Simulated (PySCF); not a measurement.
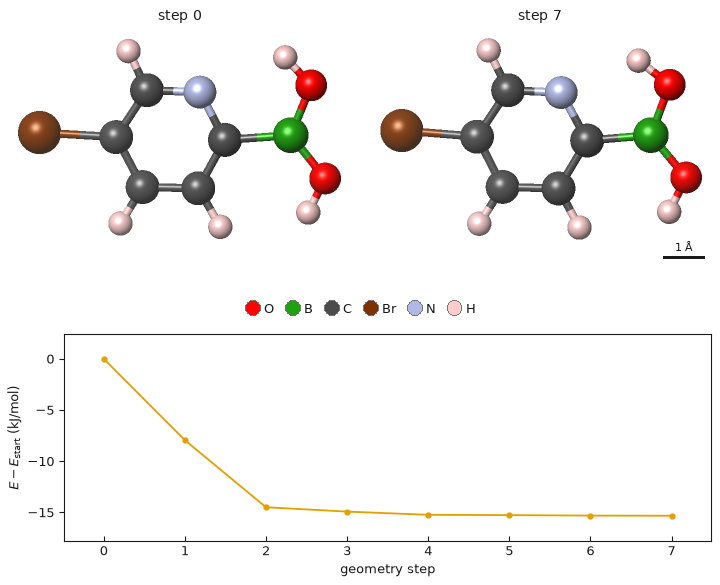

First and last geometry of a relaxation of C5H5BBrNO2, with the history of the run. The picture is a ball-and-stick view, seen face on.

The start comes from GFN2-xTB. Its atoms were then displaced at random by about 0.01 Å.

Theory: PBE0-D3(BJ)/def2-SVP geometry optimisation, gas phase (PySCF). 

Read the history and describe the run.

Answer. It converged. Over 7 geometry steps the energy falls by 15.3 kJ/mol. An H atom moves most after the best rigid fit: 0.19 Å. Largest moves by element: H 0.19 Å, Br 0.08 Å, C 0.06 Å, O 0.04 Å, N 0.03 Å, B 0.01 Å. Near-neighbour distances that change, for instance: B–C 1.647 → 1.594 Å, H–O 0.941 → 0.973 Å, Br–C 1.909 → 1.879 Å, C–H 1.068 → 1.095 Å. Bond angles that change, for instance: B–O–H 114.9° → 106.7°, C–C–N 123.5° → 120.7°, B–C–C 123.7° → 126.3°.

The PBE0-D3(BJ)/def2-SVP geometry optimisation behind this (15 atoms in its input) took 4.2 min on one thread of Arm Neoverse N1, with a peak memory of 0.83 GiB. The host was shared, so the time is rough.
